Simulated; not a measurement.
## Ti2CO2/Ti2CO2 (MXene multilayer): the gap up the ladder of methods

What gap does each level of theory give for Ti2CO2/Ti2CO2 (MXene multilayer), and in what time?

Calculated with an electronic-structure code; density functionals, hybrids and G0W0, plane waves, PAW.

**1. Set-up**

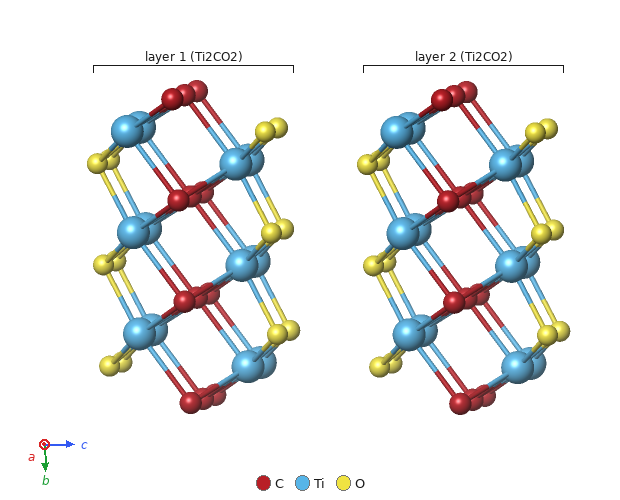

The starting structure, seen from the side, with the c axis across the page (carbon red, titanium blue, oxygen yellow). 2×3×1 cells are drawn. Some periodic images of atoms are drawn too.

The cell holds 10 atoms: 2 C, 4 Ti and 4 O. Its edges and angles: a = 3.012 Å, b = 3.012 Å, c = 45.700 Å, α = 90.0°, β = 90.0°, γ = 120.0°. It derives from C1O2Ti2. Regions: layer 1 (Ti2CO2), 5 atoms (1 C, 2 Ti and 2 O); layer 2 (Ti2CO2), 5 atoms (1 C, 2 Ti and 2 O). Vacuum lies along c.

The structure was relaxed with PBE-D3(BJ). At the settings of the band run the largest force is still 0.12 eV/Å. The runs that relaxed it are not among those shown. The Coulomb interaction is cut off across the vacuum.

The logs state that the PAW files were generated under PBE.

**2. PBE on the 9×9×1 mesh**

Levels along a band path and on the mesh show where this functional puts the band edges.

This step: DFT, PBE, plane waves, PAW; PAW set soft_1.

File input.yaml:

```yaml
crystal:
  lattice:
    - [3.0123399061, 0.0, 0.0]
    - [-1.506169953, 2.6087628835, 0.0]
    - [0.0, 0.0, 45.7]
  atoms:
    - { symbol: C, position: [0.0, 0.0, 0.4251044445] }
    - { symbol: Ti, position: [0.3333333333, 0.6666666667, 0.4535659011] }
    - { symbol: Ti, position: [0.6666666667, 0.3333333333, 0.3966586647] }
    - { symbol: O, position: [0.6666666667, 0.3333333333, 0.4733208238] }
    - { symbol: O, position: [0.3333333333, 0.6666666667, 0.3766776185] }
    - { symbol: C, position: [0.0, 0.0, 0.5748955555] }
    - { symbol: Ti, position: [0.3333333333, 0.6666666667, 0.6033413353] }
    - { symbol: Ti, position: [0.6666666667, 0.3333333333, 0.5464340989] }
    - { symbol: O, position: [0.6666666667, 0.3333333333, 0.6233223815] }
    - { symbol: O, position: [0.3333333333, 0.6666666667, 0.5266791762] }
  periodic: [true, true, false]
kpoints:
  mp_grid: { grid: [9, 9, 1] }
  band_path:
    path:
      - [0, 0, 0]
      - [0.5, 0, 0]
      - [0.3333333333333, 0.3333333333333, 0]
      - [0, 0, 0]
    npoints: 10
hamiltonian:
  xc: pbe
  pseudopotentials: { kind: paw, paw: { folder: soft_1 } }
scf:
  occupations: { method: fermi_dirac, width: 0.02 }
  n_extra_bands: 7
output:
  eigenvalues: true
  forces: true
  stress: true
  write_density: true
  write_potential: true
  elf: true
  volumetric_format: npy
```

On the command line:

```
$ dft run input.yaml --threads 3 --pin off --max-ram 92160MiB --backend cuda --events-out ev --progress --plain --runs-dir out --devices 1 --max-vram 13GiB
```

Numbers of over 12 decimals in the logs are rounded to 6 here.

Log:

```text
scf.n_extra_bands = 7 over 40 filled bands (N_el = 80.0): the run solves 47 bands
GPUs: using 1 of 1 available (devices: 1).
Engine: dft, x86_64-unknown-linux-gnu
Pseudopotentials: kind: paw
Pseudopotential: C, paw, valence charge 4, recommended cutoff 420 eV (normal), soft_1/C.paw
Pseudopotential: Ti, paw, valence charge 12, recommended cutoff 420 eV (normal), soft_1/Ti.paw
Pseudopotential: O, paw, valence charge 6, recommended cutoff 420 eV (normal), soft_1/O.paw
Functional definition: PBE
  parameter kappa = 0.804
  parameter beta = 0.066725
  exchange = pbe_x(kappa = kappa, mu = beta*pi^2/3)
  correlation = pbe_c(beta = beta)
device memory: the entry about to start is reckoned to put 5.8 GiB on a device that reports 33.4 GiB free (of which the cap on the GPU budget leaves the run 13.0 GiB)
GPU FFT provider: cuFFT
GPU libraries: cuBLAS 13.8.2, cuFFT 12.4.0, cuSOLVER 12.3.4
Crystal: 10 atoms, lattice volume = 359.133 Å³
Basis set: ecut = 420 eV, 6801 PW (Γ), exchange–correlation on 48×48×640 points (8 copies of the dense FFT grid, shifted against one another)
Bands: 47, of which v1, the nominal top of the filled ones, is band 40 counted from 1 (39 counted from 0)
Symmetry: 12 space group operations
Space group: P-3m1 (ITA 164), of the structure as read, at distance tolerance 7.1e-5 Å
k-points: 12 of 81
Non-local potential: C, projectors of the file, l = 0: 2, l = 1: 2, l = 2: 1
Non-local potential: Ti, projectors of the file, l = 0: 3, l = 1: 2, l = 2: 3, l = 3: 1
Non-local potential: O, projectors of the file, l = 0: 2, l = 1: 2, l = 2: 1
PAW form: soft (Blöchl's): semilocal exchange-correlation on the pseudo side does not see the compensation charge
PAW one-centre angular grid: C, 110 points (default); XC on 64 Gauss nodes
PAW one-centre angular grid: Ti, 590 points (default); XC on 64 Gauss nodes
PAW one-centre angular grid: O, 110 points (default); XC on 64 Gauss nodes
Initial density: superposition of atomic densities (neutral atoms: chi_scale 0, normalization atom)
Initial wavefunctions: pseudopotential atomic-orbital guess
GPU buffer pool allocated for 184320 grid points (all kernels)
GPU transforms: local potential and band sums: pruned to the plane-wave sphere, on 24×24×320
Functional: x = pbe(κ = 0.804, μ = 0.219515), c = pbe(β = 0.066725)
SCF iter   1: F=—  HF=-12795.104337 eV  |F-HF|=—  |Δ(HF+E_count)|=         —  Δρ=1.20e-1  dr2=6.16e1  ethr=3.10e-3  ⟨swp⟩=9.3  Hψ=3123  notcnv=0
preconditioner: auto → Resta (q_TF=auto, 2.124 Å⁻¹)  ε∞=2.5  [insulator: Δε(μ)=2.786 eV  Ē_g=10.926 eV  σ=0.020 eV  W_gap=1.00  n_scr=30 (ndim 8)  ℏωp=13.6 eV  f_vac=0.683  D(μ)=0.00/eV (n_scr^D=0)  ε∞_Penn≈2.5  vacuum switching on, ρ_ref=8.7e-3 e/Å³]
SCF iter   2: F=—  HF=-12786.966471 eV  |F-HF|=—  |Δ(HF+E_count)|=    8.14e0  Δρ=1.14e-1  dr2=4.93e1  ethr=3.10e-3  ⟨swp⟩=6.8  Hψ=2021  notcnv=0  defer=15
preconditioner: auto → LDOS  [metal: Δε(μ)=0.022 eV  Ē_g=7.132 eV  σ=0.020 eV  W_gap=0.27  n_scr=30 (ndim 8)  ℏωp=13.6 eV  f_vac=0.686  D(μ)=4.80/eV (n_scr^D=22)  β→1.0]
SCF iter   3: F=—  HF=-12781.250998 eV  |F-HF|=—  |Δ(HF+E_count)|=    5.72e0  Δρ=2.37e-2  dr2=2.38e0  ethr=3.10e-3  ⟨swp⟩=4.9  Hψ=1643  notcnv=0  defer=9
SCF iter   4: F=—  HF=-12780.787564 eV  |F-HF|=—  |Δ(HF+E_count)|=   4.63e-1  Δρ=4.79e-3  dr2=1.16e-1  ethr=2.98e-3  ⟨swp⟩=3.3  Hψ=1232  notcnv=0  defer=15
SCF iter   5: F=—  HF=-12780.807894 eV  |F-HF|=—  |Δ(HF+E_count)|=   2.03e-2  Δρ=4.80e-3  dr2=1.29e-1  ethr=1.45e-4  ⟨swp⟩=4.8  Hψ=1584  notcnv=0  defer=18
SCF iter   6: F=—  HF=-12780.789237 eV  |F-HF|=—  |Δ(HF+E_count)|=   1.87e-2  Δρ=2.34e-3  dr2=2.05e-2  ethr=1.45e-4  ⟨swp⟩=4.2  Hψ=1001  notcnv=0  defer=18
SCF iter   7: F=—  HF=-12780.786172 eV  |F-HF|=—  |Δ(HF+E_count)|=   3.06e-3  Δρ=6.43e-4  dr2=1.51e-3  ethr=2.56e-5  ⟨swp⟩=3.8  Hψ=1391  notcnv=0  defer=13
SCF iter   8: F=—  HF=-12780.785705 eV  |F-HF|=—  |Δ(HF+E_count)|=   4.67e-4  Δρ=2.36e-4  dr2=1.47e-4  ethr=1.89e-6  ⟨swp⟩=3.4  Hψ=1336  notcnv=0  defer=13
SCF iter   9: F=—  HF=-12780.785607 eV  |F-HF|=—  |Δ(HF+E_count)|=   9.78e-5  Δρ=1.05e-4  dr2=2.10e-5  ethr=1.84e-7  ⟨swp⟩=2.8  Hψ=1102  notcnv=0  defer=13
SCF iter  10: F=—  HF=-12780.786284 eV  |F-HF|=—  |Δ(HF+E_count)|=   6.76e-4  Δρ=8.80e-5  dr2=2.19e-5  ethr=2.62e-8  ⟨swp⟩=3.4  Hψ=1318  notcnv=0  defer=13
SCF iter  11: F=—  HF=-12780.786278 eV  |F-HF|=—  |Δ(HF+E_count)|=   5.18e-6  Δρ=2.65e-5  dr2=2.24e-6  ethr=2.62e-8  ⟨swp⟩=3.7  Hψ=1227  notcnv=0  defer=13
SCF iter  12: F=—  HF=-12780.786278 eV  |F-HF|=—  |Δ(HF+E_count)|=   2.57e-7  Δρ=7.36e-6  dr2=1.80e-7  ethr=2.79e-9  ⟨swp⟩=3.8  Hψ=1349  notcnv=0  defer=13
SCF iter  13: F=-12780.786278 eV  HF=-12780.786278 eV  |F-HF|=2.05e-8  |Δ(HF+E_count)|=   1.36e-7  Δρ=1.19e-6  dr2=2.41e-9  ethr=1.25e-10  ⟨swp⟩=28.8  Hψ=6479  notcnv=0
SCF 1 converged in 13 iterations: F = -12780.786278 eV  dr2 = 2.41e-9
[...]
device memory: the entry about to start is reckoned to put 4.1 GiB on a device that reports 33.2 GiB free (of which the cap on the GPU budget leaves the run 13.0 GiB)
NSCF: frozen V_eff on 31 k-points
WARN: The output density's exchange-correlation potential varies sharply where the density is thin. Do not read a vacuum level from v_tot or v_xc, or from such a field of the output density. On a cell that repeats whose density bears no net charge and no dipole along the vacuum's axis use v_es (v_loc + v_h of the components); under efield.dipole_correction with no amplitude use v_es + v_field, which holds any externa [...]
SCF converged after 13 iterations
Free energy (F): -12780.786278 eV
Harris-Foulkes:  -12780.786278 eV  (|F-HF|=2.05e-8)
Internal energy: -12780.786137 eV  (E = F + TS)
E sigma→0 (E₀):  -12780.786208 eV
Entropy (-TS):   -0.000142 eV (-0.014 meV/atom)
Fermi energy:    -5.733469 eV
--- Per-component energies (eV) ---
  E_band       = -2074.231904
  E_kinetic    = 1966.755045
  E_local      = -525057.963370  (includes V_loc(G=0)·N_el)
  E_nonlocal   = 489.222448
  E_hartree    = 261234.564232
  E_xc         = -850.253442
  E_vxc        = -1070.249062  (∫ρ·V_xc dr)
  E_paw        = -5011.377037  (= ΣΔE_a)
  E_vpaw       = -871.125301  (= ΣTr[D̂ρ^β])
  E_aug_tail   = 0.002878  (compensation charges beyond the density's cutoff)
  E_ewald      = 254448.263109
  E_smearing   = -0.000142  (= −TS)
  E_closure    = -0.000000  (closes the sum)
  Σ components = -12780.786278   (vs F -12780.786278, Δ=0.00e0)
--- Forces (eV/Å), atoms counted from 1 ---
  atom   1  C     -0.00000000     0.00000000    -0.01440774
  atom   2  Ti     0.00000000    -0.00000000    -0.03057622
  atom   3  Ti    -0.00000000     0.00000000    -0.12026961
  atom   4  O      0.00000000    -0.00000000     0.00537598
  atom   5  O     -0.00000000     0.00000000    -0.05253637
  atom   6  C      0.00000000    -0.00000000     0.01440774
  atom   7  Ti     0.00000000    -0.00000000     0.12026961
  atom   8  Ti    -0.00000000     0.00000000     0.03057622
  atom   9  O     -0.00000000    -0.00000000     0.05253637
  atom  10  O     -0.00000000     0.00000000    -0.00537598
  max |Σ_I F_I| component: 3.70e-17 eV/Å
--- 2D stress c σ (N/m, compression-positive) ---
        5.732237      -0.000000       0.000000
       -0.000000       5.732237       0.000000
        0.000000       0.000000       0.000000
  P = ½ c Tr σ = 5.7322 N/m
--- Band table (eV; the first three rows and the last of 12) ---
  k-point 0: bands = [... 36 lower, -5.8484, -5.8484, -5.8295, -5.8295, -5.1883, -5.1883, -5.1781, -5.1781, ... 3 higher]
  k-point 1: bands = [... 36 lower, -6.8852, -6.6482, -6.5300, -6.5062, -5.0550, -4.9991, -4.5961, -4.5661, ... 3 higher]
  k-point 2: bands = [... 36 lower, -7.1758, -7.1572, -7.1015, -7.0502, -5.2661, -5.1522, -4.4165, -4.3979, ... 3 higher]
  k-point 11: bands = [... 36 lower, -8.7591, -8.7591, -8.6279, -8.6279, -4.6629, -4.6580, -4.2255, -4.2255, ... 3 higher]
```

Wall time 7.4 s (1 × NVIDIA H100 80GB HBM3 (shared by 6 runs) with 3 threads of AMD EPYC 7R13 (Zen 3), shared host); peak memory 1.1 GiB; 12 s of CPU time.

This step gave:

```yaml
filled_bands: 40
gap: 0.1884 eV
valence_top_at: Γ
conduction_bottom_at: M
least_direct_gap: 0.6412 eV
cell_height: 45.70 Å
thickness_between_outer_atoms: 11.27 Å
ionisation_potential_top_face: 5.829 eV
electron_affinity_top_face: 5.641 eV
```

Over mesh and path the gap is 0.188 eV, from k = Γ to k = (0.500, 0.000, 0.000). The least direct gap found is 0.641 eV, at k = Γ. The program's warnings for this run: xc potential rough in thin density.

**3. PBE+SOC on the 9×9×1 mesh**

This run has two-component orbitals with spin-orbit coupling.

This step: DFT, PBE with spin-orbit coupling, plane waves, PAW; PAW set soft_1.

input.yaml: that of step 2 with these lines changed.

```diff
@@ -20,14 +20,13 @@
   band_path:
-    path:
-      - [0, 0, 0]
-      - [0.5, 0, 0]
-      - [0.3333333333333, 0.3333333333333, 0]
-      - [0, 0, 0]
-    npoints: 10
+    path: [[0.0, 0.0, 0.0], [0.5, 0.0, 0.0], [0.3333333333, 0.3333333333, 0.0]]
+    npoints: 1
 hamiltonian:
   xc: pbe
-  pseudopotentials: { kind: paw, paw: { folder: soft_1 } }
+  pseudopotentials: { kind: paw_fr, paw: { folder: soft_1 } }
 scf:
   occupations: { method: fermi_dirac, width: 0.02 }
-  n_extra_bands: 7
+  n_extra_bands: 14
+magnetization:
+  noncollinear: true
+  spin_orbit: true
 output:
```

Log:

```text
[...]
GPUs: using 1 of 1 available (devices: 1).
[...]
non-collinear run that drives no moment, with spin-orbit: no starting moment large enough to seed its density (crystal.atoms[].spin), no starting occupations that ask for one, no magnetisation constraint and no magnetic field, so the semilocal B_xc is pinned to zero
[...]
GPU FFT provider: cuFFT
GPU libraries: cuBLAS 13.8.2, cuFFT 12.4.0, cuSOLVER 12.3.4
Crystal: 10 atoms, lattice volume = 359.133 Å³
Basis set: ecut = 420 eV, 6801 PW (Γ), exchange–correlation on 48×48×640 points (8 copies of the dense FFT grid, shifted against one another)
Bands: 94, of which v1, the nominal top of the filled ones, is band 80 counted from 1 (79 counted from 0)
Symmetry: 12 space group operations + 12 with time reversal
[...]
k-points: 12 of 81
[...]
atom   6  C      0.00000000    -0.00000000     0.01435288
  atom   7  Ti     0.00000000    -0.00000000     0.12012630
  atom   8  Ti    -0.00000000     0.00000000     0.03076966
  atom   9  O      0.00000000    -0.00000000     0.05250267
  atom  10  O     -0.00000000     0.00000000    -0.00536991
  max |Σ_I F_I| component: 3.93e-17 eV/Å
--- 2D stress c σ (N/m, compression-positive) ---
        5.729543      -0.000000       0.000000
        0.000000       5.729543       0.000000
        0.000000       0.000000       0.000000
  P = ½ c Tr σ = 5.7295 N/m
--- Band table (eV; the first three rows and the last of 12) ---
  k-point 0: bands = [... 76 lower, -5.8383, -5.8383, -5.8208, -5.8208, -5.1893, -5.1893, -5.1875, -5.1875, ... 10 higher]
  k-point 1: bands = [... 76 lower, -6.5299, -6.5299, -6.5060, -6.5060, -5.0551, -5.0551, -4.9992, -4.9992, ... 10 higher]
  k-point 2: bands = [... 76 lower, -7.1007, -7.1007, -7.0498, -7.0498, -5.2661, -5.2661, -5.1523, -5.1523, ... 10 higher]
  k-point 11: bands = [... 76 lower, -8.6297, -8.6297, -8.6260, -8.6260, -4.6629, -4.6629, -4.6580, -4.6580, ... 10 higher]
[key lines of the parts left out:]
SCF converged after 14 iterations
Magnetization: |M| = 0.0000 μB,  M = (+0.0000, +0.0000, +0.0000) μB
Free energy (F): -12781.072771 eV
Fermi energy:    -5.732612 eV
```

It took 14 s on 1 × NVIDIA H100 80GB HBM3 (shared by 6 runs) with 3 threads; peak memory 1.4 GiB.

Numbers from this step:

| Property | Result |
| --- | --- |
| gap | 0.1798 eV |
| valence top at | Γ |
| conduction bottom at | M |
| least direct gap | 0.6315 eV |
| cell height | 45.70 Å |
| thickness between outer atoms | 11.27 Å |
| ionisation potential (top face) | 5.821 eV |
| electron affinity (top face) | 5.641 eV |

Over mesh and listed points the gap is 0.180 eV, from k = Γ to k = (0.500, 0.000, 0.000). The least direct gap found is 0.632 eV, at k = Γ. PBE+SOC against PBE: 0.180 − 0.188 = −0.008 eV, with the same mesh, set of files (read in its fully relativistic form for the spin-orbit run) and cutoff, and both edges at the same k points. The spin-orbit run sees mesh and listed points alone, so its gap is an upper bound: the coupling can move an edge off these points, and the change over the zone, its sign included where it is small, is not known. The program's warnings for this run: xc potential rough in thin density.

**4. HSE06 on the 9×9×1 mesh**

HSE06 mixes in a quarter of exact exchange at short range.

This step: DFT, HSE06, plane waves, PAW; PAW set soft_1.

input.yaml: that of step 3 with these lines changed.

```diff
@@ -23,17 +23,8 @@
 hamiltonian:
-  xc: pbe
-  pseudopotentials: { kind: paw_fr, paw: { folder: soft_1 } }
+  xc: hse06
+  pseudopotentials: { kind: paw, paw: { folder: soft_1 } }
 scf:
-  occupations: { method: fermi_dirac, width: 0.02 }
-  n_extra_bands: 14
-magnetization:
-  noncollinear: true
-  spin_orbit: true
+  occupations: { method: fixed }
+  n_extra_bands: 7
 output:
   eigenvalues: true
-  forces: true
-  stress: true
-  write_density: true
-  write_potential: true
-  elf: true
-  volumetric_format: npy
```

Log:

```text
[...]
GPUs: using 1 of 1 available (devices: 1).
[...]
davidson cushion auto → on  (no smearing: the cushion is to keep the highest requested band from converging to the state above it; pin scf.eigensolver.cushion to override)
[...]
GPU FFT provider: cuFFT
GPU libraries: cuBLAS 13.8.2, cuFFT 12.4.0, cuSOLVER 12.3.4
Crystal: 10 atoms, lattice volume = 359.133 Å³
Basis set: ecut = 420 eV, 6801 PW (Γ)
[...]
k-point 0: bands = [... 36 lower, -6.4020, -6.4020, -6.3830, -6.3830, -4.9149, -4.9149, -4.9061, -4.9061, ... 3 higher]
  k-point 1: bands = [... 36 lower, -7.5939, -7.4186, -7.0739, -7.0487, -4.7603, -4.7081, -4.2512, -4.2217, ... 3 higher]
  k-point 2: bands = [... 36 lower, -7.9187, -7.8744, -7.8419, -7.8220, -5.0315, -4.9175, -3.9828, -3.9612, ... 3 higher]
  k-point 11: bands = [... 36 lower, -9.8535, -9.8535, -9.7226, -9.7226, -4.2528, -4.2478, -3.7182, -3.7182, ... 3 higher]
  the weakly bound empty levels are not read free of the cell's end (exact_exchange)
[key lines of the parts left out:]
Free energy (F): -12778.427168 eV
Fermi energy:    -6.382986 eV
```

It took 51 s on 1 × NVIDIA H100 80GB HBM3 (shared by 6 runs) with 3 threads; peak memory 2.3 GiB.

This step gave:

* gap: 0.9022 eV
* valence top at: Γ
* conduction bottom at: M
* least direct gap: 1.468 eV
* ionisation potential (top face): 6.383 eV
* electron affinity (top face): 5.481 eV
* exact-exchange fraction: 0.25

Over mesh and listed points the gap is 0.902 eV, from k = Γ to k = (0.500, 0.000, 0.000). The least direct gap found is 1.468 eV, at k = Γ. On the 9×9×1 mesh alone the same run gives 0.925 eV, so that mesh misses an edge of HSE06: 0.925 − 0.902 = +0.023 eV. HSE06 against PBE: 0.902 − 0.188 = +0.714 eV. The runs also differ in occupations, so how much of this comes from the functional alone is not known. The program's warnings for this run: metallic iterate.

**5. G0W0@PBE, 9×9×1 mesh, 477 empty bands, screening to 70 eV, PAW set soft_1 files**

G0W0 replaces the xc potential by a self-energy built once from the orbitals of the start. Levels are corrected in the window of bands that the input names, at points of the mesh.

This step: G0W0 on PBE, plane waves, PAW; PAW set soft_1.

input.yaml: that of step 4 with these lines changed.

```diff
@@ -19,7 +19,4 @@
   mp_grid: { grid: [9, 9, 1] }
-  band_path:
-    path: [[0.0, 0.0, 0.0], [0.5, 0.0, 0.0], [0.3333333333, 0.3333333333, 0.0]]
-    npoints: 1
 hamiltonian:
-  xc: hse06
+  xc: pbe
   pseudopotentials: { kind: paw, paw: { folder: soft_1 } }
@@ -27,4 +24,8 @@
   occupations: { method: fixed }
-  n_extra_bands: 7
-output:
-  eigenvalues: true
+  convergence: { dr2_threshold: 1.0e-10 }
+gw:
+  n_empty_bands: 477
+  ecut_chi: 70.0
+  qp_bands: [v3, c3]
+  qp_kpoints: band_edges
+  screening: { model: contour_deformation }
```

Log:

```text
GPUs: using 1 of 1 available (devices: 1).
[...]
GPU FFT provider: cuFFT
GPU libraries: cuBLAS 13.8.2, cuFFT 12.4.0, cuSOLVER 12.3.4
Crystal: 10 atoms, lattice volume = 359.133 Å³
Basis set: ecut = 420 eV, 6801 PW (Γ)
Bands: 50, of which v1, the nominal top of the filled ones, is band 40 counted from 1 (39 counted from 0)
Symmetry: 12 space group operations
[...]
k-points: 12 of 81
[...]
8    42     -5.0853   -14.0960    -5.2821   -20.4982  0.6441    -4.0859    -3.9653  root ?
[...]
10    40     -8.2179   -21.7747     3.3154   -18.6063  0.6485    -8.0728    -8.0710  root
    10    41     -4.8374   -13.4924    -6.2507   -20.9367  0.6417    -3.7292    -3.6438  root
    10    42     -4.7740   -13.6649    -6.3003   -21.1684  0.6375    -3.6540    -3.5707  root
    10    43     -4.2307   -13.3825    -7.2055   -21.8426  0.6283    -3.0415    -2.9761  root
[key lines of the parts left out:]
SCF converged after 19 iterations
Free energy (F): -12780.786489 eV
Fermi energy:    -5.829173 eV
```

Wall time 72 s (1 × NVIDIA H100 80GB HBM3 (shared by 6 runs) with 3 threads); peak memory 2.6 GiB.

Numbers from this step:

* bands summed: 517
* plane waves in the screening matrix: 459
* G0W0 gap over the corrected points: 0.9990 eV
* k of the valence top: 0, 0, 0
* k of the conduction bottom: 0, 0.4444, 0
* starting gap on the mesh: 0.2074 eV
* Z at the valence top: 0.6765
* Z at the conduction bottom: 0.6628
* least direct G0W0 gap over the corrected points: 1.521 eV

Over 10 of 12 irreducible mesh points the G0W0 gap is 0.999 eV, from k = Γ to k = (0.000, 0.444, 0.000). The PBE gap of this run on the mesh is 0.207 eV. The two states that bound the G0W0 gap lie that far apart at the start, so the correction of the gap is 0.999 − 0.207 = +0.792 eV. The program's warnings for this run: metallic iterate. The program marks 12 of the 60 corrected levels as in doubt (energies apart, Σc rises), among them the conduction bottom.

[end of part 1 of 2]

[Paths, hosts, dates, memory and timing lines, banners, echoed tables and standing remarks are left out of the program output.]

[Logs are printed without paths, hosts, clocks, repeated set-up lines and the standing remarks that a program may print on its own settings, such as how far it seeks lower states.]

[Runs of the session that timed out or met a known fault of the program may be left out.]

[Cells called generated may have been cut or substituted from an entry of the Crystallography Open Database or the Materials Project.]

[Hosts, paths, dates, database ids (printed as entryN), source tags and the programs' standing remarks are cut or masked in the printed files.]
